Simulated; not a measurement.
# Al(111) / 5.25 Å vacuum / Al(111): a missing point of the current-voltage curve

Four biases are known. What current density flows at 1.5 V?

**Method.** Plane waves with PAW datasets, PBE; a slab with two metal leads whose outer parts are reservoirs, with density and current solved under bias (Landauer, 300 K). Both electrodes are alike, so the curve is odd in V.

Results; the value marked ? is to be predicted:

```
bias (V)  drop between the leads' cuts (V)  current density (A/m²)
     0.3                             0.290               1.53×10¹³
     0.6                             0.582               3.14×10¹³
       1                             0.971               5.28×10¹³
     1.5                              1.46                       ?
       2                              1.95               1.06×10¹⁴
```

**Fit on the rows shown.**

An odd curve starts as J = aV + bV³. Least squares on the four rows gives a = 5.25×10¹³ A/(m² V) and b = 1.28×10¹¹ A/(m² V³), so at 1.5 V: 5.25×10¹³ × 1.5 + 1.28×10¹¹ × 3.375. Predicted: 7.91×10¹³ A/m².

Check against the run:

7.96×10¹³ A/m², so the prediction is 0.56 % too low. The fit misses the rows shown by up to 2.9 %, and the cubic term makes 0.97 % of the current at 2 V, too little against the scatter to be read.

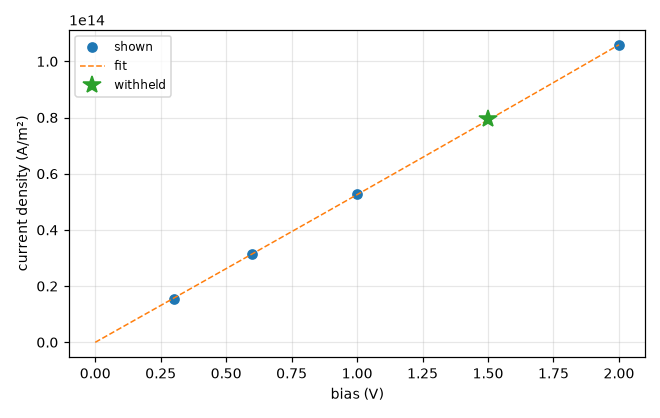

Current density against bias.

Caveats: On every other k-point the currents of these runs, at any bias, move by up to 2.3 %. Atoms are frozen on ideal sites at every bias.

Measured cost: 3.8 min on 8 threads of AMD EPYC 7R43 (Zen 3), shared host (SCF and current under bias, PBE, Al, 22 atoms, k-mesh 8×8×1, cutoff 420 eV).

[Logs are printed without paths, hosts, clocks, repeated set-up lines and the standing remarks that a program may print on its own settings, such as how far it seeks lower states.]
